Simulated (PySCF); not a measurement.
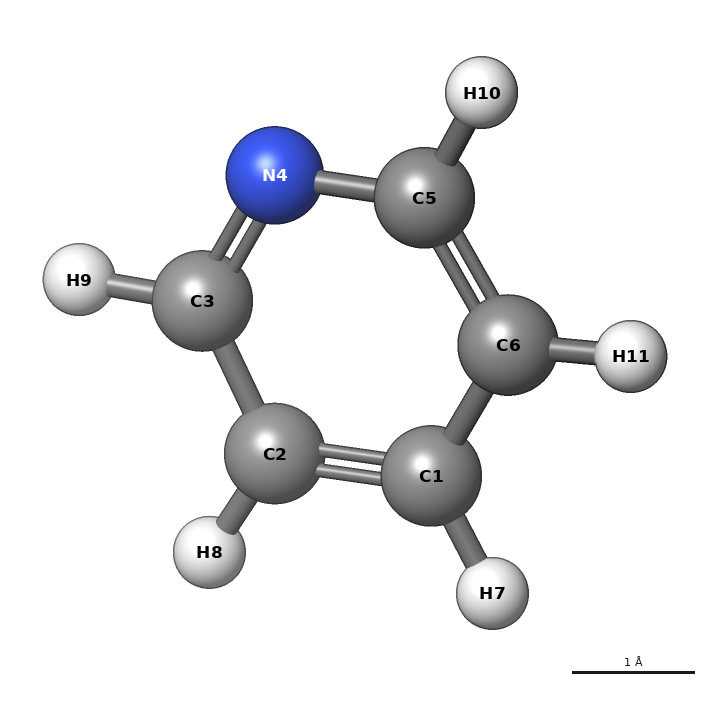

Numbered structure. Computed geometry: PBE0-D3(BJ)/def2-SVP optimisation. No frequency run is at hand to confirm it as a minimum.

Give the bond lengths.

```csv
bond,length (Å),order
C1–C2,1.393,aromatic
C1–C6,1.393,aromatic
C1–H7,1.093,single
C2–C3,1.395,aromatic
C2–H8,1.092,single
C3–N4,1.330,aromatic
C3–H9,1.096,single
N4–C5,1.331,aromatic
C5–C6,1.395,aromatic
C5–H10,1.096,single
C6–H11,1.092,single
```

The PBE0-D3(BJ)/def2-SVP geometry optimisation behind this (11 atoms in its input) took 65 s of wall time on one thread of Arm Neoverse N1, with a peak memory of 0.45 GiB. The host was shared with other jobs.
